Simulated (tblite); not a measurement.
## Run report: C₄H₁₀BFSi, geometry relaxation (part 1 of 4)

- system: C₄H₁₀BFSi
- method: GFN2-xTB geometry optimisation, gas phase (tblite 0.8.0)

It belongs to a series of runs on one base structure; here: H on C replaced by BH2.

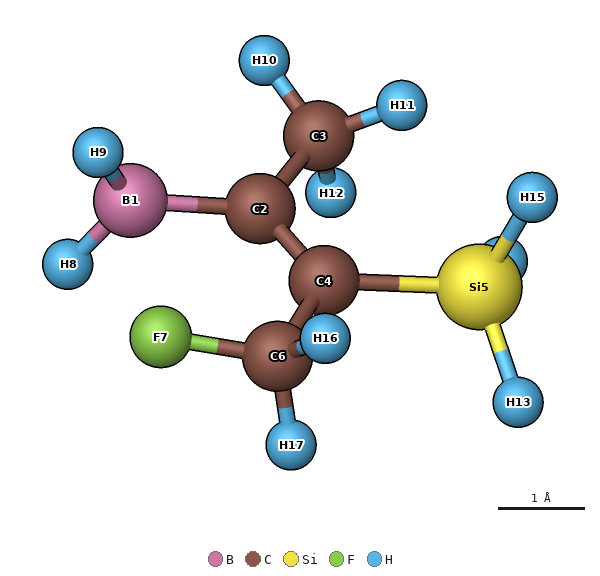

The input geometry (ball-and-stick view, seen at an oblique angle; atoms are numbered from 1 in the order of the input). Bond lengths as drawn: B–C 1.54 Å, B–H 1.18 to 1.19 Å, C–C 1.33 to 1.51 Å, C–F 1.39 Å, C–H 1.10 to 1.11 Å, C–Si 1.85 Å and H–Si 1.47 to 1.48 Å.

**Input**
```
{"job": {"kind": "relax", "xc": "GFN2-xTB", "basis": "xTB"}, "charge": 0, "multiplicity": 1}
B     -1.409400     1.647700    -0.256300
C     -0.113500     0.823000    -0.094200
C      1.256200     1.463700    -0.044900
C     -0.185900    -0.497200     0.025000
Si     1.380900    -1.454400     0.241100
C     -1.474100    -1.256700     0.009400
F     -2.508700    -0.346200    -0.150400
H     -1.849300     1.811400    -1.346100
H     -2.110900     1.826200     0.679800
H      1.115300     2.512400     0.256700
H      1.873400     0.973300     0.725400
H      1.693200     1.313700    -1.052100
H      1.143800    -2.798700    -0.299400
H      2.502900    -0.782500    -0.457900
H      1.649600    -1.472500     1.697400
H     -1.533000    -1.846300     0.940000
H     -1.437600    -1.904800    -0.883500
```

The first line tells a small driver script what to run in tblite; the rest is the geometry in Å.

Machine: 1 CPU thread, shared host.

Command:
```bash
OMP_NUM_THREADS=1 python <driver script> task.json out
```

**What the program printed**
```
step      E/eV     max force
  0    -579.58845    1.262
  1    -579.69353    0.888
  2    -579.85207    0.711
  3    -579.89081    0.636
  4    -579.92981    0.446
  5    -579.96115    0.397
  6    -579.98697    0.366
  7    -580.00733    0.353
  8    -580.02659    0.367
  9    -580.04728    0.404
 10    -580.06898    0.383
 11    -580.08742    0.372
 12    -580.10009    0.331
 13    -580.10941    0.241
 14    -580.11783    0.231
 15    -580.12549    0.202
 16    -580.13124    0.168
 17    -580.13518    0.158
 18    -580.13831    0.160
 19    -580.14136    0.138
 20    -580.14427    0.122
 21    -580.14678    0.143
 22    -580.14895    0.131
 23    -580.15102    0.132
 24    -580.15280    0.116
 25    -580.15394    0.073
 26    -580.15456    0.060
 27    -580.15498    0.055
 28    -580.15536    0.054
 29    -580.15571    0.050
 30    -580.15601    0.038
 31    -580.15628    0.034
 32    -580.15653    0.040
 33    -580.15676    0.049
 34    -580.15696    0.039
 35    -580.15714    0.034
 36    -580.15731    0.025
 37    -580.15745    0.027
 38    -580.15759    0.026
 39    -580.15776    0.037
 40    -580.15796    0.037
 41    -580.15816    0.036
 42    -580.15830    0.022
 43    -580.15839    0.024
 44    -580.15851    0.033
 45    -580.15870    0.053
 46    -580.15898    0.071
 47    -580.15930    0.067
 48    -580.15958    0.045
 49    -580.15984    0.059
 50    -580.16010    0.061
 51    -580.16037    0.043
 52    -580.16062    0.042
 53    -580.16089    0.048
 54    -580.16134    0.082
 55    -580.16213    0.122
 56    -580.16322    0.132
 57    -580.16423    0.092
 58    -580.16469    0.105
 59    -580.16515    0.115
 60    -580.16578    0.076
 61    -580.16674    0.068
 62    -580.16800    0.106
 63    -580.16943    0.116
 64    -580.17107    0.139
 65    -580.17272    0.113
 66    -580.17417    0.083
 67    -580.17564    0.089
 68    -580.17698    0.062
 69    -580.17770    0.090
 70    -580.17839    0.056
 71    -580.17910    0.054
 72    -580.18020    0.055
 73    -580.18091    0.059
 74    -580.18154    0.076
 75    -580.18212    0.065
 76    -580.18265    0.096
 77    -580.18307    0.045
 78    -580.18336    0.042
 79    -580.18351    0.039
 80    -580.18361    0.035
 81    -580.18382    0.039
 82    -580.18406    0.035
 83    -580.18425    0.029
 84    -580.18441    0.028
 85    -580.18458    0.034
 86    -580.18468    0.042
 87    -580.18480    0.032
 88    -580.18487    0.018
 89    -580.18496    0.021
 90    -580.18505    0.035
 91    -580.18522    0.044
 92    -580.18538    0.035
 93    -580.18547    0.014
 94    -580.18551    0.016
 95    -580.18554    0.012
 96    -580.18558    0.018
 97    -580.18561    0.018
 98    -580.18564    0.011
 99    -580.18567    0.012
100    -580.18569    0.015
101    -580.18572    0.015
102    -580.18574    0.010
```

**Trajectory as extended XYZ (Å, eV, eV/Å), 48 of the 103 frames kept, from step=0 to step=102**
```
17
Properties=species:S:1:pos:R:3:forces:R:3 step=0 energy=-579.58845
B    -1.4094    1.6477   -0.2563   -1.1110  -0.5510  -0.2350
C    -0.1135    0.8230   -0.0942    0.1390   0.4280   0.2590
C     1.2562    1.4637   -0.0449   -0.4530   0.1970   0.1540
C    -0.1859   -0.4972    0.0250    0.2290  -0.2130   0.1250
Si    1.3809   -1.4544    0.2411    0.6790  -0.6190   0.1610
C    -1.4741   -1.2567    0.0094    0.7840   0.4360  -0.5090
F    -2.5087   -0.3462   -0.1504   -0.1490  -0.8350   0.2400
H    -1.8493    1.8114   -1.3461    0.2650   0.3480   0.3410
H    -2.1109    1.8262    0.6798    0.4220   0.5180  -0.1950
H     1.1153    2.5124    0.2567    0.3950  -0.2460  -0.5270
H     1.8734    0.9733    0.7254   -0.1740   0.3940  -0.4320
H     1.6932    1.3137   -1.0521    0.0320   0.6040   0.7230
H     1.1438   -2.7987   -0.2994    0.1360   0.0040   0.0800
H     2.5029   -0.7825   -0.4579   -0.1710  -0.5570   0.0620
H     1.6496   -1.4725    1.6974    0.0910  -0.1290  -0.2210
H    -1.5330   -1.8463    0.9400   -0.6230   0.2670  -0.3400
H    -1.4376   -1.9048   -0.8835   -0.4930  -0.0440   0.3130
17
Properties=species:S:1:pos:R:3:forces:R:3 step=2 energy=-579.85207
B    -1.4672    1.6061   -0.2670    0.2960  -0.6000   0.2090
C    -0.1177    0.8303   -0.0770   -0.3660   0.3640  -0.0120
C     1.2316    1.4748   -0.0364   -0.1620   0.0590   0.0000
C    -0.1567   -0.4900    0.0310    0.3740  -0.5510   0.0420
Si    1.4157   -1.4894    0.2509   -0.2690   0.0470   0.0230
C    -1.4342   -1.2386   -0.0118   -0.1210  -0.2610   0.2630
F    -2.5189   -0.3954   -0.1364   -0.0720   0.0420  -0.0120
H    -1.8363    1.8356   -1.3322   -0.1360   0.2970  -0.3970
H    -2.0885    1.8620    0.6721   -0.1200   0.4380   0.2490
H     1.1395    2.5073    0.2249    0.0400   0.7070  -0.0600
H     1.8637    0.9975    0.7010    0.0770   0.0440   0.1590
H     1.6965    1.3532   -1.0092    0.1210   0.2750  -0.1080
H     1.1530   -2.8030   -0.2953    0.0710  -0.3650  -0.0440
H     2.4953   -0.8189   -0.4558    0.2440  -0.2910  -0.1450
H     1.6574   -1.4821    1.6864    0.2010  -0.1710   0.1980
H    -1.5719   -1.8267    0.9137   -0.1180   0.1480  -0.2020
H    -1.4681   -1.9108   -0.8687   -0.0600  -0.1830  -0.1630
17
Properties=species:S:1:pos:R:3:forces:R:3 step=4 energy=-579.92981
B    -1.4843    1.5654   -0.2643   -0.1580   0.0530  -0.0090
C    -0.1304    0.8336   -0.0692    0.1330  -0.4260  -0.0060
C     1.2148    1.4878   -0.0318    0.1260   0.3260   0.0160
C    -0.1349   -0.4995    0.0339   -0.2610   0.0430  -0.0610
Si    1.4203   -1.5039    0.2559   -0.0720  -0.0620  -0.0090
C    -1.4238   -1.2432   -0.0135   -0.2390  -0.1690  -0.0780
F    -2.5246   -0.4119   -0.1316    0.1320   0.3110  -0.1000
H    -1.8360    1.8587   -1.3412   -0.0180   0.0530   0.0400
H    -2.0839    1.8974    0.6791   -0.0310   0.2220   0.0240
H     1.1510    2.5367    0.2087   -0.1040   0.3700   0.0150
H     1.8623    1.0101    0.6986   -0.0670   0.1110   0.1340
H     1.7030    1.3823   -0.9975   -0.0240   0.1240  -0.1480
H     1.1604   -2.8223   -0.2953    0.0640  -0.2640   0.0120
H     2.5043   -0.8485   -0.4619    0.2210  -0.2480  -0.1130
H     1.6708   -1.4948    1.6917    0.1890  -0.1750   0.1650
H    -1.5933   -1.8147    0.8978    0.0240  -0.1720   0.2280
H    -1.4829   -1.9213   -0.8691    0.0850  -0.0980  -0.1110
17
Properties=species:S:1:pos:R:3:forces:R:3 step=7 energy=-580.00733
B    -1.5133    1.5366   -0.2598    0.0730   0.2520   0.0180
C    -0.1311    0.8143   -0.0658   -0.0070   0.2000  -0.0710
C     1.2079    1.5308   -0.0276   -0.1320  -0.0630  -0.0450
C    -0.1382   -0.5195    0.0310    0.0510  -0.0480  -0.0060
Si    1.4213   -1.5294    0.2606    0.1200  -0.1470   0.0080
C    -1.4389   -1.2636   -0.0202    0.0620   0.1020   0.0100
F    -2.5120   -0.3899   -0.1410    0.1750   0.1770  -0.1240
H    -1.8377    1.8836   -1.3409    0.0120  -0.1360   0.2310
H    -2.0804    1.9552    0.6837    0.0840  -0.0210  -0.1640
H     1.1452    2.5993    0.1948   -0.2460  -0.2530   0.0150
H     1.8510    1.0427    0.7095   -0.1000   0.2910  -0.0260
H     1.7030    1.4266   -0.9985   -0.1370   0.0670   0.0790
H     1.1761   -2.8687   -0.2905    0.0550   0.0090   0.1340
H     2.5347   -0.9109   -0.4781   -0.0530  -0.2400   0.0630
H     1.7058   -1.5295    1.7093    0.0710  -0.1390  -0.1760
H    -1.6116   -1.8229    0.9052   -0.0080  -0.0820  -0.0100
H    -1.4887   -1.9425   -0.8814   -0.0210   0.0300   0.0640
17
Properties=species:S:1:pos:R:3:forces:R:3 step=9 energy=-580.04728
B    -1.5218    1.5421   -0.2549    0.3840  -0.0690   0.1040
C    -0.1319    0.8104   -0.0698   -0.1540   0.0210   0.0040
C     1.1943    1.5527   -0.0292   -0.2550  -0.1830  -0.0350
C    -0.1366   -0.5293    0.0279    0.3200   0.0750   0.0400
Si    1.4295   -1.5557    0.2634   -0.1050   0.0530  -0.0260
C    -1.4453   -1.2690   -0.0225    0.2420   0.1280   0.1000
F    -2.4879   -0.3581   -0.1585    0.0940  -0.0130  -0.0450
H    -1.8389    1.8864   -1.3224   -0.0790  -0.0370  -0.1200
H    -2.0723    1.9883    0.6736    0.0040   0.0110   0.0610
H     1.1176    2.6176    0.1891   -0.3170  -0.1430   0.0290
H     1.8357    1.0870    0.7158    0.0370   0.1340   0.0380
H     1.6908    1.4580   -0.9952   -0.0490   0.0020  -0.0250
H     1.1903   -2.8977   -0.2759   -0.0040  -0.0380   0.1090
H     2.5501   -0.9693   -0.4832   -0.0330  -0.1200   0.0440
H     1.7340   -1.5633    1.7059    0.0350  -0.1080  -0.1440
H    -1.6221   -1.8356    0.9100   -0.0470   0.1660  -0.2670
H    -1.4926   -1.9525   -0.8841   -0.0740   0.1200   0.1330
17
Properties=species:S:1:pos:R:3:forces:R:3 step=11 energy=-580.08742
B    -1.5119    1.5471   -0.2452    0.1230  -0.1500  -0.0020
C    -0.1374    0.8057   -0.0727    0.0390  -0.1900   0.0990
C     1.1647    1.5664   -0.0327    0.0370  -0.0100   0.0300
C    -0.1178   -0.5349    0.0273    0.1340   0.0380   0.0480
Si    1.4345   -1.5830    0.2644   -0.1390   0.1010  -0.0600
C    -1.4338   -1.2629   -0.0228    0.1310   0.0740   0.0010
F    -2.4537   -0.3254   -0.1800    0.0160  -0.1000   0.0590
H    -1.8439    1.8854   -1.3071   -0.0450  -0.0010  -0.2370
H    -2.0607    2.0242    0.6655    0.0270  -0.0060   0.1890
H     1.0627    2.6244    0.1843   -0.3640   0.0760   0.0190
H     1.8201    1.1457    0.7238    0.0830  -0.0670   0.0510
H     1.6726    1.4920   -0.9919   -0.0130  -0.0700  -0.0970
H     1.2049   -2.9313   -0.2513   -0.0950  -0.0990   0.0560
H     2.5643   -1.0418   -0.4854    0.0640   0.0360  -0.0420
H     1.7671   -1.6083    1.6916    0.0150  -0.0620   0.0200
H    -1.6370   -1.8378    0.8988   -0.0190   0.2850  -0.1760
H    -1.5017   -1.9534   -0.8765    0.0060   0.1420   0.0410
17
Properties=species:S:1:pos:R:3:forces:R:3 step=13 energy=-580.10941
B    -1.5007    1.5456   -0.2416   -0.1910  -0.0410  -0.0850
C    -0.1354    0.7977   -0.0690    0.1450  -0.0030   0.0590
C     1.1526    1.5713   -0.0328    0.1400   0.1290   0.0550
C    -0.1023   -0.5379    0.0302   -0.0890  -0.0500   0.0150
Si    1.4319   -1.5920    0.2612    0.1120  -0.0870  -0.0160
C    -1.4193   -1.2528   -0.0242   -0.0600   0.0220  -0.1000
F    -2.4350   -0.3139   -0.1876   -0.0520   0.0190   0.0600
H    -1.8478    1.8814   -1.3102    0.0650  -0.0540  -0.0310
H    -2.0512    2.0373    0.6704    0.1310  -0.0880   0.0550
H     1.0101    2.6261    0.1836   -0.2340   0.0530  -0.0230
H     1.8171    1.1717    0.7296    0.0580  -0.0620  -0.0060
H     1.6609    1.5028   -0.9948   -0.0310  -0.0330  -0.0060
H     1.2052   -2.9512   -0.2344   -0.1250  -0.0440   0.0390
H     2.5731   -1.0741   -0.4879    0.0450   0.0720  -0.0580
H     1.7832   -1.6340    1.6832   -0.0070  -0.0260   0.0460
H    -1.6446   -1.8221    0.8845    0.0050   0.1440   0.1130
H    -1.5048   -1.9437   -0.8700    0.0870   0.0510  -0.1190
17
Properties=species:S:1:pos:R:3:forces:R:3 step=15 energy=-580.12549
B    -1.5017    1.5380   -0.2436   -0.0980  -0.0640  -0.0220
C    -0.1267    0.7919   -0.0623    0.0090   0.1210  -0.0380
C     1.1519    1.5823   -0.0290   -0.0410   0.0440   0.0300
C    -0.0940   -0.5425    0.0334   -0.0320  -0.0190  -0.0190
Si    1.4364   -1.6034    0.2577    0.1580  -0.1210   0.0300
C    -1.4136   -1.2448   -0.0301   -0.1060  -0.0050  -0.0250
F    -2.4266   -0.3041   -0.1886   -0.0700   0.1280  -0.0100
H    -1.8466    1.8750   -1.3175    0.0940  -0.0790   0.0900
H    -2.0354    2.0398    0.6794    0.1400  -0.1290  -0.0690
H     0.9557    2.6323    0.1817    0.0050  -0.0450  -0.0350
H     1.8205    1.1852    0.7339    0.0300   0.0670  -0.0540
H     1.6510    1.5081   -0.9979   -0.0260   0.0620   0.0960
H     1.1955   -2.9692   -0.2196   -0.1100   0.0080   0.0210
H     2.5828   -1.0909   -0.4942   -0.0220   0.0460  -0.0300
H     1.7939   -1.6540    1.6808   -0.0160  -0.0010   0.0040
H    -1.6495   -1.7989    0.8810    0.0150  -0.0060   0.1790
H    -1.5006   -1.9330   -0.8749    0.0710  -0.0070  -0.1470
17
Properties=species:S:1:pos:R:3:forces:R:3 step=17 energy=-580.13518
B    -1.5075    1.5263   -0.2453    0.0800  -0.1340   0.0250
C    -0.1221    0.7906   -0.0601   -0.0640  -0.0380  -0.0520
C     1.1475    1.5934   -0.0248   -0.1090  -0.0490  -0.0050
C    -0.0886   -0.5456    0.0341    0.0390  -0.0050  -0.0200
Si    1.4465   -1.6180    0.2573   -0.0400   0.0260   0.0110
C    -1.4159   -1.2410   -0.0345   -0.0060   0.0030   0.0530
F    -2.4236   -0.2892   -0.1909    0.0090   0.0670  -0.0360
H    -1.8409    1.8676   -1.3177    0.0450  -0.0540   0.0280
H    -2.0170    2.0374    0.6818    0.0510  -0.0940  -0.0300
H     0.9204    2.6375    0.1777    0.1080  -0.0090   0.0020
H     1.8237    1.2013    0.7341    0.0040   0.1180  -0.0320
H     1.6431    1.5186   -0.9941    0.0030   0.0970   0.0600
H     1.1835   -2.9835   -0.2084   -0.0860   0.0110   0.0010
H     2.5894   -1.1034   -0.5009   -0.0440   0.0220  -0.0140
H     1.8023   -1.6695    1.6803   -0.0040   0.0070   0.0060
H    -1.6531   -1.7840    0.8875    0.0140  -0.0130   0.0070
H    -1.4948   -1.9267   -0.8861    0.0020   0.0460  -0.0040
17
Properties=species:S:1:pos:R:3:forces:R:3 step=20 energy=-580.14427
B    -1.5070    1.4983   -0.2456   -0.0150  -0.0510  -0.0180
C    -0.1211    0.7827   -0.0635    0.0920  -0.0790   0.0120
C     1.1325    1.6003   -0.0218    0.0810   0.0510  -0.0260
C    -0.0810   -0.5518    0.0329   -0.0120  -0.0480   0.0170
Si    1.4504   -1.6289    0.2580   -0.0810   0.0310  -0.0010
C    -1.4164   -1.2355   -0.0343    0.0450   0.0110  -0.0050
F    -2.4165   -0.2689   -0.1970    0.0990  -0.0200   0.0040
H    -1.8292    1.8532   -1.3140   -0.0020  -0.0280  -0.0470
H    -1.9934    2.0229    0.6812   -0.0390  -0.0480   0.0530
H     0.9005    2.6421    0.1748    0.0130   0.0630   0.0440
H     1.8258    1.2321    0.7311   -0.0200   0.0170   0.0530
H     1.6362    1.5420   -0.9845    0.0250   0.0400  -0.0870
H     1.1605   -2.9944   -0.1972   -0.0480   0.0360  -0.0040
H     2.5886   -1.1135   -0.5088   -0.0590  -0.0060   0.0020
H     1.8100   -1.6831    1.6802    0.0020   0.0150  -0.0010
H    -1.6559   -1.7715    0.8924   -0.0190  -0.0130  -0.0810
H    -1.4910   -1.9137   -0.8938   -0.0610   0.0280   0.0840
```

Cost: the GFN2-xTB geometry optimisation behind this (17 atoms in its input) took 1.1 s (wall time) on one thread of Arm Neoverse N1, with a peak memory of 0.18 GiB. The machine was shared with other jobs.
